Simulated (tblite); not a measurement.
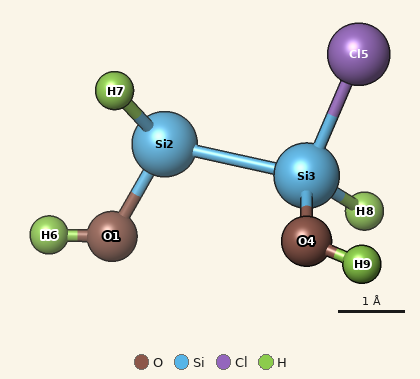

The structure (ball-and-stick view, seen at a tilt; atoms are numbered from 1 in the order of the input).

# Run report: Si2H4ClO2, polarizability calculation

The run: polarizability calculation of Si2H4ClO2, multiplicity 2. Method and program: GFN2-xTB, U-SCC (tblite 0.8.0).

The geometry comes from this level: PBE0-D4/def2-TZVP.

**The input (calc.py)**
```python
import json
import numpy as np
from tblite.interface import Calculator
from tblite.library import ffi
from tblite.interface import symbols_to_numbers

symbols = list(map(str, np.loadtxt("input.xyz", skiprows=2, usecols=0, dtype=str, ndmin=1)))
numbers = np.array(symbols_to_numbers(symbols))
positions = np.loadtxt("input.xyz", skiprows=2, usecols=(1, 2, 3), ndmin=2) / 0.529177210903

def dipole(field):
    calc = Calculator("GFN2-xTB", numbers, positions, charge=0, uhf=1)
    calc.set("verbosity", 0)
    calc.set("accuracy", 0.01)
    calc.add("spin-polarization", 1.0)
    calc.add("electric-field", ffi.new("double[3]", list(field)))
    return calc.singlepoint()

F = 0.001  # field step, atomic units
wfn = dipole([0.0, 0.0, 0.0])
alpha = np.array([(dipole(F * v).get('dipole') - dipole(-F * v).get('dipole')) / (2 * F) for v in np.eye(3)])
print(f"E = {wfn.get('energy'):.8f} Eh")
print("polarizability tensor (bohr^3)")
for row in alpha:
    print("".join(f"{v:12.4f}" for v in row))
w = np.linalg.eigvalsh((alpha + alpha.T) / 2)
print("principal values", np.round(w, 3), " isotropic %.3f" % w.mean())
out = {k: np.asarray(wfn.get(k)).tolist() for k in ("energy", "gradient", "charges", "dipole", "orbital-energies", "orbital-occupations")}
out.update(symbols=symbols, positions=(positions * 0.529177210903).tolist(), alpha=alpha.tolist())
json.dump(out, open("results.json", "w"))
```

**File input.xyz**
```
9

O     -0.742200     1.201600    -1.839500
Si     0.642800     0.738200    -1.062800
Si     0.161800    -0.925700     0.497700
O     -0.966500    -0.439400     1.582200
Cl     1.973500    -1.290900     1.426900
H     -0.751500     2.064700    -2.257000
H      1.325700     1.914700    -0.440100
H     -0.235800    -2.217900    -0.116000
H     -1.319400    -1.091500     2.191600
```

Hardware: 1 thread of Intel Xeon @ 2.70GHz, 189 GiB of memory available, shared host.

Command:
```bash
python calc.py
```

**Output**
```
E = -18.26371266 Eh
polarizability tensor (bohr^3)
    100.9466     -2.9375     14.8090
     -2.9384     91.3553    -23.9131
     14.8097    -23.9142    102.5482
principal values [ 70.615  95.922 128.313]  isotropic 98.283
```

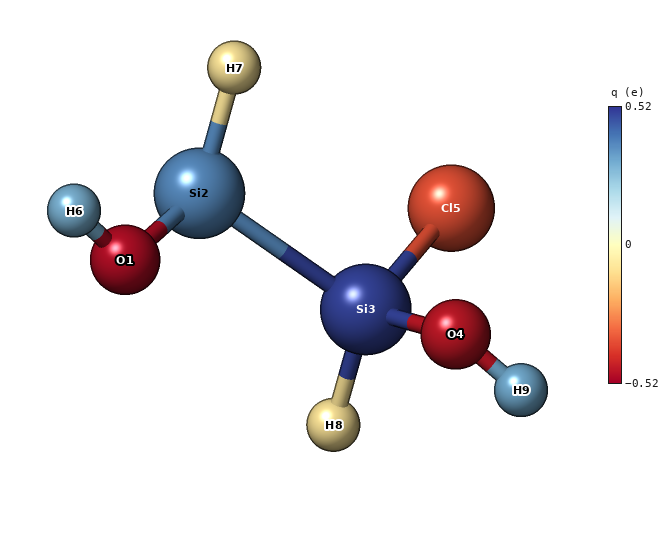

Mulliken charges, as the colour of each atom (ball-and-stick view, seen at a tilt; atoms are numbered from 1 in the order of the input). By element: O −0.49 to −0.46, Si +0.37 to +0.49, Cl −0.36 and H −0.08 to +0.31 e.

**Key numbers**

| quantity | value |
| --- | --- |
| outcome | converged |
| total energy | −18.263713 hartree |
| basis functions | 39 |
| largest force | 0.859 eV/Å |
| dipole moment | 2.21 D |
| peak memory | 0.068 GiB |

Timing: the tblite run behind this (9 atoms in its input) took 0.45 s of wall time on one thread of Intel Xeon at 2.7 GHz. The machine was shared with other jobs.
